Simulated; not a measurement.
Pt: geometry relaxation (part 1 of 2)

The run: geometry relaxation of Pt (slab, 5 atoms in the cell). Method and program: DFT, r2SCAN, all-electron LAPW, scalar-relativistic.

The run did not end well. It belongs to a series of runs on one base structure; here: atoms relaxed, LAPW. Figures and captions count atoms from 1; the log counts them from 0 in places.

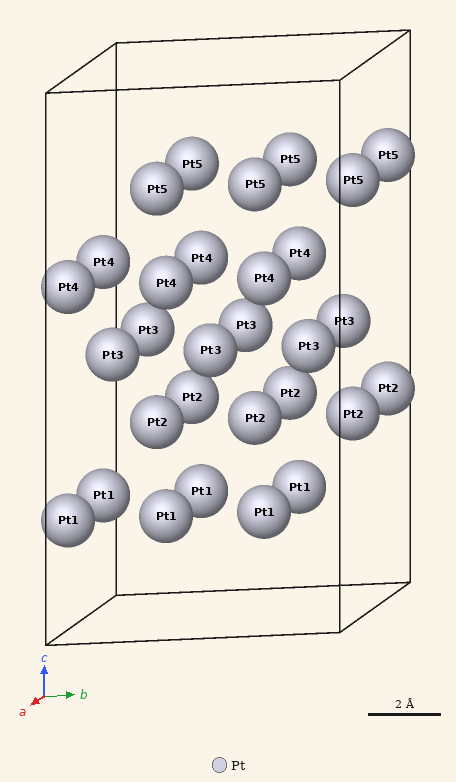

**Figure 1.** The structure as given in the input (spheres-only view of the 2 × 3 repeat of the cell, with the vacuum cut short, seen slightly off an axis; atoms are numbered from 1 in the order of the input). An atom can appear more than once, as a periodic image.

The input
```yaml
crystal:
  lattice:
    - [2.7871309956, 0.0, 0.0]
    - [-1.3935654978, 2.4137262459, 0.0]
    - [0.0, 0.0, 25.1027]
  atoms:
    - { symbol: Pt, position: [0.8333333333, 0.1666666667, 0.3186915304] }
    - { symbol: Pt, position: [0.1666666667, 0.8333333333, 0.4101549605] }
    - { symbol: Pt, position: [0.5, 0.5, 0.4999999985] }
    - { symbol: Pt, position: [0.8333333333, 0.1666666667, 0.5898450388] }
    - { symbol: Pt, position: [0.1666666667, 0.8333333333, 0.6813084718] }
kpoints:
  mp_grid: { grid: [15, 15, 1] }
scf:
  occupations: { method: fermi_dirac, width: 0.1 }
hamiltonian:
  xc: r2scan
  pseudopotentials: { kind: all_electron, lapw: { basis_error: 0.001 } }
output:
  forces: true
  stress: true
  eigenvalues: true
relax:
  f_tol: 0.01
  max_steps: 12
efield:
  axis: 3
  amplitude: 0
  dipole_correction: true
```

Command:
```bash
dft run input.yaml --threads 2 --pin off --max-ram 4096MiB --backend cpu --events-out ev --progress --plain --runs-dir out
```

What the program printed
```
The last accepted step is kept in [file] (removed where the run ends without a failure and the disk answers)
LAPW: plane waves up to 8.740 Å⁻¹, error target 1.0e-3 eV per atom; small_component_spin mean_spin; Pt in spheres of 1.344 Å, 42 of its electrons in bands, Dirac shells [] (how accurate: hamiltonian.pseudopotentials.lapw.basis_error, Limitations)
Engine: dft, aarch64-unknown-linux-gnu
Pseudopotentials: kind: all_electron
Pseudopotential: Pt, LAPW, valence charge 42, lapw/all_electron/scalar/gaussian/Pt, Koelling and Harmon's equation, gaussian nucleus
Functional definition: r2SCAN
  parameter k0 = 0.174
  parameter k1 = 0.065
  parameter a1 = 4.9479
  exchange = r2scan_x(k0 = k0, k1 = k1, a1 = a1)
  correlation = r2scan_c
Crystal: 5 atoms, lattice volume = 168.875 Å³
Basis set: ecut = 291.02963298858145 eV, 1869 PW (Γ), exchange–correlation at level 3
Bands: 126, of which v1, the nominal top of the filled ones, is band 105 counted from 1 (104 counted from 0)
Symmetry: 6 space group operations
k-points: 27 of 225 (time reversal used)
Non-local potential: Pt, projectors of the file, none
Initial density: superposition of atomic densities (neutral atoms: chi_scale 0, normalization atom)
Initial wavefunctions: plane waves of lowest kinetic energy (no species holds an atomic orbital)
Functional: x = r2scan, c = r2scan; τ floored in thin density (d = 2e-4 eV/Å³)
iter 1 solved again at ethr=1.13e-3 eV; its pass at ethr=1.00e-1 eV (dr2=2.37e0 eV) is discarded
SCF iter   1: F=—  HF=-2505075.168188 eV  |F-HF|=—  |Δ(HF+E_count)|=         —  Δρ=2.15e-2  dr2=2.37e0  dr2_τ=1.03e1  ethr=1.13e-3  p=-0.000 e·Å  D=-2.43e-13 V/Å  ΔV_dip=0.00 eV  dr2_dipole=1.73e-12  V_vac-E_F(+/−)=5.15/5.15 eV  ⟨swp⟩=2.1  Hψ=21042  notcnv=0
efield: sawtooth ramp at fractional position 0.9500 (placed from the atoms, in the widest stretch of the axis that holds none; the zero of the levels goes with the place), width 0.1000; the density the first Hamiltonian is built on has a dipole p = -0.000 e·Å; the dipole correction subtracts the counter field D = -1.53e-13 V/Å, which shifts the + side's vacuum level by +0.00 eV against the − side's; the planar-averaged density in the ramp window peaks in size at 3.2e-7 e/Å³
preconditioner: auto → LDOS  [metal: Δε(μ)=0.004 eV  Ē_g=12.222 eV  σ=0.100 eV  W_gap=0.01  n_scr=76 (ndim 8)  ℏωp=20.2 eV  f_vac=0.528  D(μ)=8.74/eV (n_scr^D=102)  β→1.0]
SCF iter   2: F=—  HF=-2505074.902855 eV  |F-HF|=—  |Δ(HF+E_count)|=   2.65e-1  Δρ=8.32e-3  dr2=1.24e0  dr2_τ=1.94e1  ethr=1.13e-3  p=-0.000 e·Å  D=-3.62e-7 V/Å  ΔV_dip=0.00 eV  dr2_dipole=3.97e-9  V_vac-E_F(+/−)=5.64/5.64 eV  ⟨swp⟩=2.7  Hψ=10432  notcnv=0
SCF iter   3: F=—  HF=-2505074.555255 eV  |F-HF|=—  |Δ(HF+E_count)|=   3.48e-1  Δρ=5.61e-3  dr2=4.00e-1  dr2_τ=3.83e0  ethr=5.93e-4  p=0.000 e·Å  D=1.01e-6 V/Å  ΔV_dip=-0.00 eV  dr2_dipole=8.00e-15  V_vac-E_F(+/−)=5.62/5.62 eV  ⟨swp⟩=3.0  Hψ=10083  notcnv=0
SCF iter   4: F=—  HF=-2505074.491156 eV  |F-HF|=—  |Δ(HF+E_count)|=   6.41e-2  Δρ=2.04e-3  dr2=8.00e-2  dr2_τ=2.69e-1  ethr=1.90e-4  p=0.000 e·Å  D=2.52e-7 V/Å  ΔV_dip=-0.00 eV  dr2_dipole=6.64e-11  V_vac-E_F(+/−)=5.62/5.62 eV  ⟨swp⟩=2.0  Hψ=10039  notcnv=0
iter 5 solved again at ethr=3.07e-6 eV; its pass at ethr=3.81e-5 eV (dr2=6.44e-3 eV) is discarded
SCF iter   5: F=—  HF=-2505074.488004 eV  |F-HF|=—  |Δ(HF+E_count)|=         —  Δρ=5.29e-4  dr2=6.44e-3  dr2_τ=2.84e-2  ethr=3.07e-6  p=0.000 e·Å  D=1.22e-7 V/Å  ΔV_dip=-0.00 eV  dr2_dipole=6.01e-11  V_vac-E_F(+/−)=5.71/5.71 eV  ⟨swp⟩=2.0  Hψ=16990  notcnv=0
the basis was enlarged: its passes take 3.6 MiB over the memory plan, 2 of 2 planned eigensolver slots
SCF iter   6: F=—  HF=-2505074.488629 eV  |F-HF|=—  |Δ(HF+E_count)|=   6.25e-4  Δρ=2.47e-4  dr2=1.67e-4  dr2_τ=3.29e-3  ethr=3.07e-6  p=0.000 e·Å  D=5.71e-8 V/Å  ΔV_dip=-0.00 eV  dr2_dipole=2.32e-11  V_vac-E_F(+/−)=5.73/5.73 eV  ⟨swp⟩=2.0  Hψ=10037  notcnv=0
SCF iter   7: F=—  HF=-2505074.488700 eV  |F-HF|=—  |Δ(HF+E_count)|=   7.12e-5  Δρ=7.85e-5  dr2=1.15e-5  dr2_τ=2.85e-4  ethr=7.97e-8  p=0.000 e·Å  D=2.86e-8 V/Å  ΔV_dip=-0.00 eV  dr2_dipole=5.29e-12  V_vac-E_F(+/−)=5.73/5.73 eV  ⟨swp⟩=3.0  Hψ=10201  notcnv=0
SCF iter   8: F=—  HF=-2505074.488739 eV  |F-HF|=—  |Δ(HF+E_count)|=   3.91e-5  Δρ=3.16e-5  dr2=2.10e-6  dr2_τ=9.72e-6  ethr=5.50e-9  p=0.000 e·Å  D=1.45e-8 V/Å  ΔV_dip=-0.00 eV  dr2_dipole=4.81e-13  V_vac-E_F(+/−)=5.73/5.73 eV  ⟨swp⟩=3.0  Hψ=10649  notcnv=0
SCF iter   9: F=-2505074.488747 eV  HF=-2505074.488747 eV  |F-HF|=4.48e-7  |Δ(HF+E_count)|=   7.89e-6  Δρ=8.67e-6  dr2=4.49e-7  dr2_τ=5.92e-7  ethr=9.99e-10  p=0.000 e·Å  D=1.51e-10 V/Å  ΔV_dip=-0.00 eV  dr2_dipole=1.92e-18  V_vac-E_F(+/−)=5.73/5.73 eV  ⟨swp⟩=3.0  Hψ=10525  notcnv=0
SCF 1 converged in 9 iterations: F = -2505074.488747 eV  dr2 = 4.49e-7
relax step   1: F+E_penalty+E_count = -2505074.48874652 eV  Δ(F+E_penalty+E_count) = +0.000e0 eV  max|allowed force component| = 1.114e-2 eV/Å  Δτ_max = 0.0000 Å  (9 SCF iters, dr2 threshold 2.50e-6 eV, accepted)
Initial density: handed on by an earlier stage of this run
Initial wavefunctions: those handed on with the density
iter 1 solved again at ethr=1.10e-7 eV; its pass at ethr=1.00e-1 eV (dr2=2.30e-4 eV) is discarded
SCF iter   1: F=—  HF=-2505074.488794 eV  |F-HF|=—  |Δ(HF+E_count)|=         —  Δρ=1.93e-4  dr2=4.79e-4  dr2_τ=1.38e-4  ethr=1.10e-7  p=0.000 e·Å  D=2.37e-7 V/Å  ΔV_dip=-0.00 eV  dr2_dipole=1.75e-9  V_vac-E_F(+/−)=5.73/5.73 eV  ⟨swp⟩=3.8  Hψ=15478  notcnv=0
efield: sawtooth ramp at fractional position 0.9500 (handed on by an earlier solve), width 0.1000; the density the first Hamiltonian is built on has a dipole p = 0.000 e·Å; the dipole correction subtracts the counter field D = 2.37e-7 V/Å, which shifts the + side's vacuum level by -0.00 eV against the − side's; the planar-averaged density in the ramp window peaks in size at 1.6e-7 e/Å³
preconditioner: auto → LDOS  [metal: Δε(μ)=0.004 eV  Ē_g=12.512 eV  σ=0.100 eV  W_gap=0.01  n_scr=76 (ndim 8)  ℏωp=20.2 eV  f_vac=0.527  D(μ)=8.99/eV (n_scr^D=102)  β→1.0]
SCF iter   2: F=—  HF=-2505074.488790 eV  |F-HF|=—  |Δ(HF+E_count)|=   4.49e-6  Δρ=2.22e-4  dr2=2.77e-4  dr2_τ=1.36e-5  ethr=1.10e-7  p=0.000 e·Å  D=9.75e-8 V/Å  ΔV_dip=-0.00 eV  dr2_dipole=6.13e-11  V_vac-E_F(+/−)=5.74/5.74 eV  ⟨swp⟩=3.0  Hψ=10495  notcnv=0
iter 3 solved again at ethr=1.07e-8 eV; its pass at ethr=1.10e-7 eV (dr2=2.25e-5 eV) is discarded
SCF iter   3: F=—  HF=-2505074.488730 eV  |F-HF|=—  |Δ(HF+E_count)|=   5.91e-5  Δρ=5.93e-5  dr2=2.26e-5  dr2_τ=2.48e-5  ethr=1.07e-8  p=0.000 e·Å  D=1.05e-7 V/Å  ΔV_dip=-0.00 eV  dr2_dipole=1.04e-10  V_vac-E_F(+/−)=5.73/5.73 eV  ⟨swp⟩=2.0  Hψ=16923  notcnv=0
SCF iter   4: F=—  HF=-2505074.488740 eV  |F-HF|=—  |Δ(HF+E_count)|=   9.28e-6  Δρ=2.52e-5  dr2=3.98e-6  dr2_τ=1.79e-5  ethr=1.07e-8  p=0.000 e·Å  D=6.64e-9 V/Å  ΔV_dip=-0.00 eV  dr2_dipole=3.28e-13  V_vac-E_F(+/−)=5.74/5.74 eV  ⟨swp⟩=2.1  Hψ=9850  notcnv=0
SCF iter   5: F=—  HF=-2505074.488740 eV  |F-HF|=—  |Δ(HF+E_count)|=   1.63e-8  Δρ=7.45e-6  dr2=3.93e-7  dr2_τ=7.06e-6  ethr=1.90e-9  p=-0.000 e·Å  D=-9.76e-9 V/Å  ΔV_dip=0.00 eV  dr2_dipole=1.03e-11  V_vac-E_F(+/−)=5.74/5.74 eV  ⟨swp⟩=2.1  Hψ=9849  notcnv=0
SCF iter   6: F=—  HF=-2505074.488740 eV  |F-HF|=—  |Δ(HF+E_count)|=   4.62e-7  Δρ=2.57e-6  dr2=5.81e-8  dr2_τ=5.02e-7  ethr=1.87e-10  p=-0.000 e·Å  D=-6.20e-10 V/Å  ΔV_dip=0.00 eV  dr2_dipole=2.10e-12  V_vac-E_F(+/−)=5.74/5.74 eV  ⟨swp⟩=2.4  Hψ=9869  notcnv=0
SCF iter   7: F=-2505074.488740 eV  HF=-2505074.488740 eV  |F-HF|=9.31e-9  |Δ(HF+E_count)|=   1.40e-8  Δρ=7.92e-7  dr2=1.34e-8  dr2_τ=6.65e-8  ethr=2.77e-11  p=0.000 e·Å  D=6.41e-9 V/Å  ΔV_dip=-0.00 eV  dr2_dipole=1.11e-13  V_vac-E_F(+/−)=5.74/5.74 eV  ⟨swp⟩=2.3  Hψ=9863  notcnv=0
SCF 2 converged in 7 iterations: F = -2505074.488740 eV  dr2 = 1.34e-8
relax step   2: F+E_penalty+E_count = -2505074.48874026 eV  Δ(F+E_penalty+E_count) = +6.261e-6 eV  max|allowed force component| = 1.404e-2 eV/Å  Δτ_max = 0.0032 Å  (7 SCF iters, rejected (line search))
```

Timing: the run behind this (5 atoms in its input) was stopped at its time limit after 15 min of wall time on 2 threads of Arm Neoverse V1, with a peak memory of 1.5 GiB. The host was shared with other jobs. The program was a development build.
